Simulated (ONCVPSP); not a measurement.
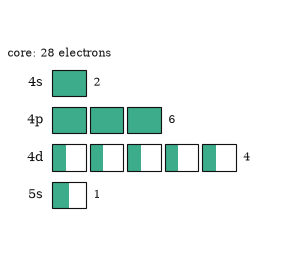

The valence shells of the reference configuration: a box for each of the 2l + 1 orbitals, shaded by the share of the shell that is filled, with the electron count at the right.

Run report: Nb, pseudopotential generation

Niobium (Nb, Z = 41), core [Ar] 3d10, reference valence 4s2 4p6 4d4 5s1, valence charge 13. Computed at this level: ONCV potential, LDA (Perdew-Zunger), scalar-relativistic, made with ONCVPSP 4.0.1.

### Input
```
# ATOM AND REFERENCE CONFIGURATION
# atsym  z   nc   nv     iexc    psfile
  Nb 41.00    6    4        3      upf
#
#   n    l    f
    1    0    2.00
    2    0    2.00
    2    1    6.00
    3    0    2.00
    3    1    6.00
    3    2   10.00
    4    0    2.00
    4    1    6.00
    4    2    4.00
    5    0    1.00
#
# PSEUDOPOTENTIAL AND OPTIMIZATION
# lmax
    2
#
#   l,   rc,      ep,       ncon, nbas, qcut
    0    1.55    0.00    3    7    6.10
    1    1.60    0.00    4    7   10.70
    2    2.55    0.00    4    9    5.10
#
# LOCAL POTENTIAL
# lloc, lpopt,  rc(5),   dvloc0
    4    5    1.25    1.00
#
# VANDERBILT-KLEINMAN-BYLANDER PROJECTORs
# l, nproj, debl
    0    2    4.00
    1    1    1.90
    2    1    1.80
#
# MODEL CORE CHARGE
# icmod, fcfact, rcfact
    3    3.00    1.35
#
# LOG DERIVATIVE ANALYSIS
# epsh1, epsh2, depsh
   -4.00    5.00    0.02
#
# OUTPUT GRID
# rlmax, drl
    6.00    0.01
#
# TEST CONFIGURATIONS
# ncnf
    4
# nvcnf
#   n    l    f
    4
    4    0    2.00
    4    1    6.00
    4    2    4.00
    5    0    0.00
#
    4
    4    0    2.00
    4    1    6.00
    4    2    3.00
    5    0    0.00
#
    4
    4    0    2.00
    4    1    6.00
    4    2    2.00
    5    0    0.00
#
    4
    4    0    2.00
    4    1    6.00
    4    2    1.00
    5    0    0.00
#
```

Hardware: 1 CPU thread, shared host.

Command:
```bash
oncvpsp.x < Nb.dat > Nb.out
```

### Output (extracts)
```
ONCVPSP  (Optimized Norm-Conservinng Vanderbilt PSeudopotential)
scalar-relativistic version 4.0.1

#   n    l    f        energy (Ha)
    1    0    2.00    -6.9022091E+02
    2    0    2.00    -9.6568759E+01
    2    1    6.00    -8.6295153E+01
    3    0    2.00    -1.6090896E+01
    3    1    6.00    -1.2732988E+01
    3    2   10.00    -7.2249677E+00
    4    0    2.00    -2.1484079E+00
    4    1    6.00    -1.2718735E+00
    4    2    4.00    -1.1799186E-01
    5    0    1.00    -1.5442191E-01

Reference configufation results
  iterations    25
  all-electron total energy (Ha)   -3.81554480D+03

Begin loop to  construct optimized pseudo wave functions
and semi-local pseudopoentials for all angular momenta

Calculating optimized projector #   1

 for l=   0

    Fraction of norm inside rc  0.844473
    Optimizing pswf for qcut=   6.10 a_B^-1,  ecut=  18.57 Ha
    Residual kinetic energy error=  1.68D-04 Ha

    Energy error per electron        Cutoff
         Ha          eV             Ha
         0.01000     0.27211       12.02
         0.00100     0.02721       15.73
         0.00010     0.00272       25.49
         0.00001     0.00027       82.92

Calculating optimized projector #   2

 for l=   0

    Fraction of norm inside rc  0.037749
    Optimizing pswf for qcut=   6.10 a_B^-1,  ecut=  18.57 Ha
    Residual kinetic energy error=  5.67D-05 Ha

    Energy error per electron        Cutoff
         Ha          eV             Ha
         0.01000     0.27211        8.13
         0.00100     0.02721       13.92
         0.00010     0.00272       17.66
         0.00001     0.00027       31.43

Calculating optimized projector #   1

 for l=   1

    Fraction of norm inside rc  0.763605
    Optimizing pswf for qcut=  10.71 a_B^-1,  ecut=  57.30 Ha
    Residual kinetic energy error=  4.16D-08 Ha

    Energy error per electron        Cutoff
         Ha          eV             Ha
         0.01000     0.27211       21.69
         0.00100     0.02721       30.99
         0.00010     0.00272       38.39
         0.00001     0.00027       44.68

Calculating optimized projector #   1

 for l=   2

    Fraction of norm inside rc  0.700209
    Optimizing pswf for qcut=   5.11 a_B^-1,  ecut=  13.03 Ha
    Residual kinetic energy error=  4.00D-05 Ha

    Energy error per electron        Cutoff
         Ha          eV             Ha
         0.01000     0.27211        8.38
         0.00100     0.02721       10.58
         0.00010     0.00272       12.26
         0.00001     0.00027       30.58

Construct Vanderbilt / Kleinmman-Bylander projectors

B matrix Hermiticity error, ll=   0
   1   2    1.6438E-04

  Orthonormal projector coefficients  9.6005E+00  1.5094E+00

Model core correction analysis
  based on d2Exc/dn_idn_j

d2excae - all-electron derivatives

   -3.083069D-02   -2.766913D-02   -1.345453D-02   -2.091986D-03
   -2.766919D-02   -2.627506D-02   -1.508087D-02   -2.896796D-03
   -1.345479D-02   -1.508111D-02   -1.676342D-02   -1.228853D-02
   -2.091978D-03   -2.896627D-03   -1.228392D-02   -2.490801D-02

d2excps - pseudofunction derivatives with no core correction

   -4.123103D-02   -3.347463D-02   -1.379493D-02   -3.005646D-03
   -3.347538D-02   -3.123003D-02   -1.600007D-02   -3.312250D-03
   -1.379522D-02   -1.600028D-02   -1.791229D-02   -1.234998D-02
   -3.005925D-03   -3.312113D-03   -1.234538D-02   -2.497959D-02

rms 2nd derivative error    3.582982E-03

rmatch, rhocmatch    0.7995    8.9695

Teter function model core charge with specified parameters

d2excps - pseudofunction derivatives with core correction

   -3.241305D-02   -2.900106D-02   -1.298926D-02   -2.288725D-03
   -2.900162D-02   -2.830027D-02   -1.539799D-02   -2.983672D-03
   -1.298936D-02   -1.539752D-02   -1.776456D-02   -1.229760D-02
   -2.288720D-03   -2.983494D-03   -1.229300D-02   -2.491869D-02

rms 2nd derivative error    8.618149E-04

Pseudoatom total energy  -56.758289

Diagnostic tests using Vanderbilt-Kleinman-Bylander pseudopotentials
  1 or more projectors used as specified by nproj input data

   l    rcore       rmatch      e in        delta e   norm test  slope test

   0   1.5531674   1.6003249  -2.1484079   0.0000665   1.0001516   1.0001907
   0   1.5531674   1.6003249  -0.1544219   0.0000028   1.0000351   1.0000461

   1   1.6003249   1.6489142  -1.2718735  -0.0000081   0.9999955   1.0000105

   2   2.5518237   2.6293026  -0.1179919  -0.0000006   0.9999996   1.0000011

 Testing for bound ghosts
   n   l    E NL Schr. Eq   E Basis Diag.   E Cutoff

   1   0       -2.148341       -2.148388     78.42
   2   0       -0.154419       -0.019582     78.42

   2   1       -1.271882       -1.271774     60.48

   3   2       -0.117992       -0.116897     52.91

 Testing for highly-localized positive-energy ghosts
       l    <radius>/rc     E Basis Diag.   E Cutoff

       0        0.730247        6.744058     78.42  WARNING - GHOST(+)

       2        0.879179       13.328245     52.91  WARNING - GHOST(+)

Test configuration 0

   n   l     f        eae           eps        diff
   1   0  2.0000 -690.22090996
   2   0  2.0000  -96.56875914
   2   1  6.0000  -86.29515260
   3   0  2.0000  -16.09089600
   3   1  6.0000  -12.73298778
   3   2 10.0000   -7.22496772
   4   0  2.0000   -2.14840786   -2.14834141    6.65D-05
   4   1  6.0000   -1.27187350   -1.27188159   -8.09D-06
   4   2  4.0000   -0.11799186   -0.11799241   -5.54D-07
   5   0  1.0000   -0.15442191   -0.15441910    2.81D-06

    Total energies and differences
      AE_ref= -3.81554480D+03  AE_tst= -3.81554480D+03  dif=  0.00D+00
      PS_ref= -5.67582888D+01  PS_tst= -5.67582888D+01  dif= -3.55D-14
      PSP excitation error=  3.55D-14

Test configuration 1

   n   l     f        eae           eps        diff
   1   0  2.0000 -690.46044692
   2   0  2.0000  -96.80458903
   2   1  6.0000  -86.53124995
   3   0  2.0000  -16.32767701
   3   1  6.0000  -12.96975140
   3   2 10.0000   -7.46143654
   4   0  2.0000   -2.38725059   -2.38889881   -1.65D-03
   4   1  6.0000   -1.51173351   -1.51263632   -9.03D-04
   4   2  4.0000   -0.35097577   -0.35126356   -2.88D-04

    Total energies and differences
      AE_ref= -3.81554480D+03  AE_tst= -3.81529063D+03  dif=  2.54D-01
      PS_ref= -5.67582888D+01  PS_tst= -5.65041234D+01  dif=  2.54D-01
      PSP excitation error=  1.44D-06

Test configuration 2

   n   l     f        eae           eps        diff
   1   0  2.0000 -690.87491199
   2   0  2.0000  -97.22350148
   2   1  6.0000  -86.94977398
   3   0  2.0000  -16.74435163
   3   1  6.0000  -13.38640853
   3   2 10.0000   -7.87851759
   4   0  2.0000   -2.79343313   -2.79421168   -7.79D-04
   4   1  6.0000   -1.91151341   -1.91215636   -6.43D-04
   4   2  3.0000   -0.71016779   -0.70985142    3.16D-04

    Total energies and differences
      AE_ref= -3.81554480D+03  AE_tst= -3.81476599D+03  dif=  7.79D-01
      PS_ref= -5.67582888D+01  PS_tst= -5.59793180D+01  dif=  7.79D-01
      PSP excitation error= -1.63D-04

Test configuration 3

psatom: WARNING lschvkbb convergence error n,l,iter=   3   2   5
ea(ii),et,emin,emax -1.412614E-01 -1.553875E-01 -1.553875E-01 -1.553875E-01
run_config: WARNING for fully non-local PS atom, stg. 1
 WARNING no output for configuration 4

Test configuration 4

psatom: WARNING lschvkbb convergence error n,l,iter=   3   2   3
ea(ii),et,emin,emax -1.179924E-01 -1.297917E-01 -1.297917E-01 -1.297917E-01
run_config: WARNING for fully non-local PS atom, stg. 1
 WARNING no output for configuration 5
```

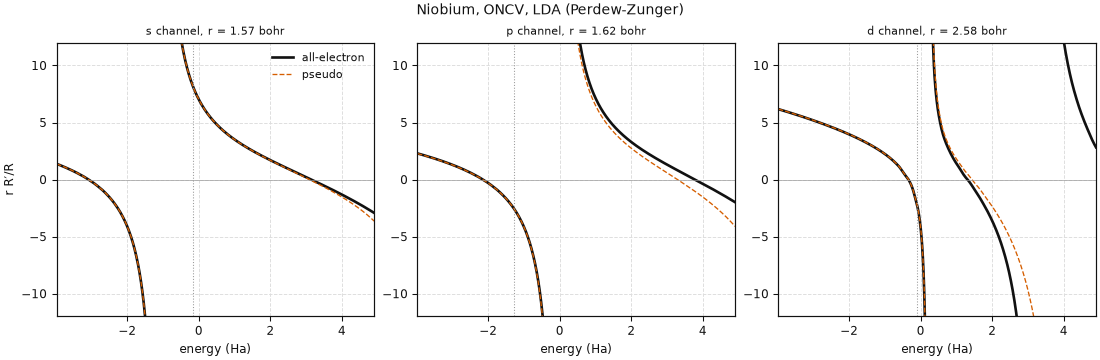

Logarithmic derivatives r R′/R at the test radius against energy, all-electron atom (solid) and pseudo-atom (dashed). Here R(r) is the radial function. The dotted line marks the reference energy of the channel. Not drawn: f: not judged.

- Ghost states: the plot shows none: pseudo and all-electron curves have the same branches in all channels drawn. The separate test gives: no bound ghost flagged; GHOST(+) flagged for s at 183.5 eV (flags above 300 eV left out).
- Zeros of the logarithmic derivative: s: all-electron -3.1 and 3.1 Ha, pseudo -3.1 and 3.1 Ha; p: all-electron -2.1 and 3.8 Ha, pseudo -2.2 and 3.3 Ha; d: all-electron -0.3 and 1.3 Ha, pseudo -0.3 and 1.4 Ha.

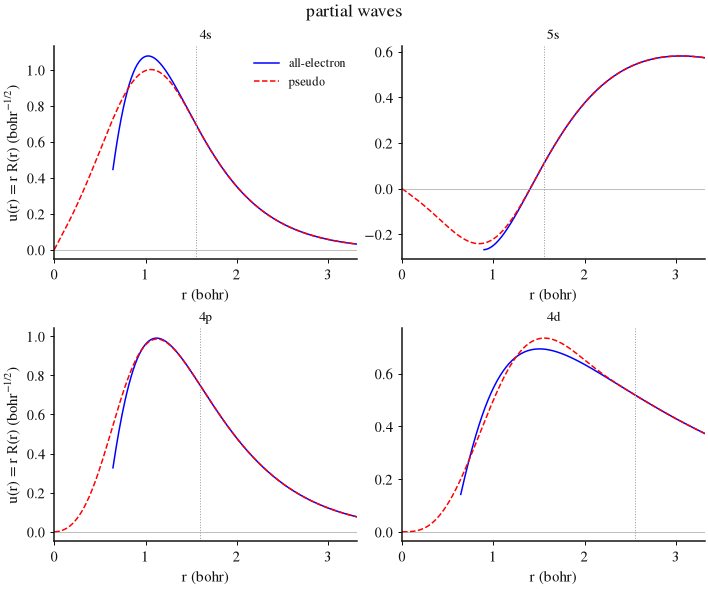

Pseudo-waves (dashed) against the all-electron radial functions (solid). Dotted lines mark the matching radii. The innermost oscillations of some all-electron curves aren't drawn. Pseudo-waves: 4s has no node; 5s has a node at about 1.4 bohr; 4p has no node; 4d has no node. A node in 5s is expected, since a lower shell of the same l is also in the valence and the two must stay orthogonal.

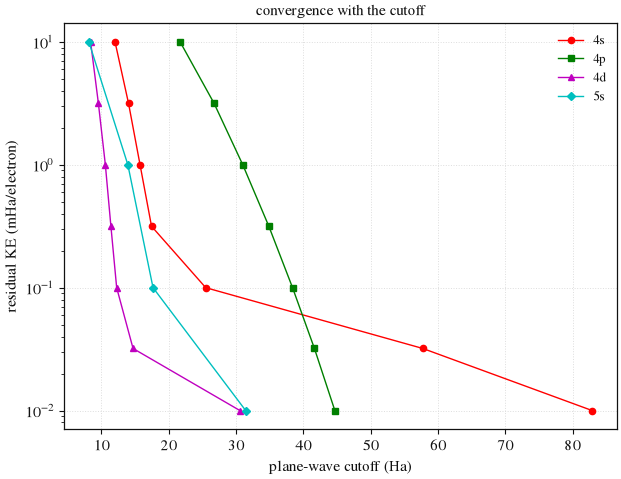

Residual kinetic energy of the pseudo-waves (the first of each channel, and further valence shells) beyond the plane-wave cutoff, as the generator prints it.

- Hardest wave at 1 mHa per electron: 4p, with rc = 1.60 bohr and qcut = 10.7 1/bohr. The optimisation minimises, but can't always remove, the kinetic energy above qcut²/2 = 57.2 Ha, and a larger rc would as a rule soften the wave at some cost in transferability.
- Cutoffs for the occupied states: 31 Ha for 1 mHa and 38 Ha for 0.1 mHa per electron. The first is set by 4p.
- Cutoffs for 1 mHa per electron: 4p: 31 Ha; 4s: 16 Ha; 5s: 14 Ha; 4d: 11 Ha.

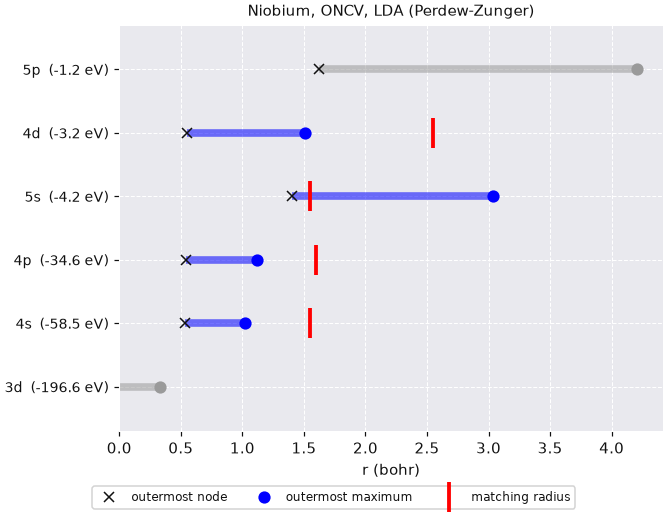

Outer shells of the all-electron reference atom: each bar runs from the outermost node (or the nucleus) to the outermost maximum of u(r); the tick is the radius chosen for the pseudo-wave. Shells without a tick have no pseudo-wave of their own. Levels, nodes and maxima are from ld1.x, scalar-relativistic.

- Radii against the shells: 4s: 1.55 bohr, outside the maximum; 4p: 1.60 bohr, outside the maximum; 5s: 1.55 bohr, between node and maximum; 4d: 2.55 bohr, outside the maximum.

### Summary

- outcome: generated
- cutoffs needed: 31 Ha and 38 Ha (the cutoffs at which the residual kinetic energy of the hardest occupied pseudo-wave falls to 1 and 0.1 mHa per electron)
- ghost test: no bound ghost flagged; GHOST(+) flagged for s at 183.5 eV (flags above 300 eV left out)
- configuration tests: 2 of 4 tests not solved
- rms error of d²Exc/dni dnj: 3.58 mHa without and 0.86 mHa with the model core
- largest excitation error among the tests solved: -4.4 meV (all-electron minus pseudo) for 4s2 4p6 4d3 5s0
- range over which the phases arctan(r R′/R) at the test radius agree within 0.05 rad (a looser test near the poles than one of phase shifts): s: up to about 2.9 Ha; p: up to about 1.9 Ha; d: up to about 0.8 Ha; f: not judged, local potential alone
- wall time: 2.1 s

### Notes

Warnings of the program, in the generation or the tests: psatom: WARNING lschvkbb convergence error n,l,iter= 3 2 3; psatom: WARNING lschvkbb convergence error n,l,iter= 3 2 5.
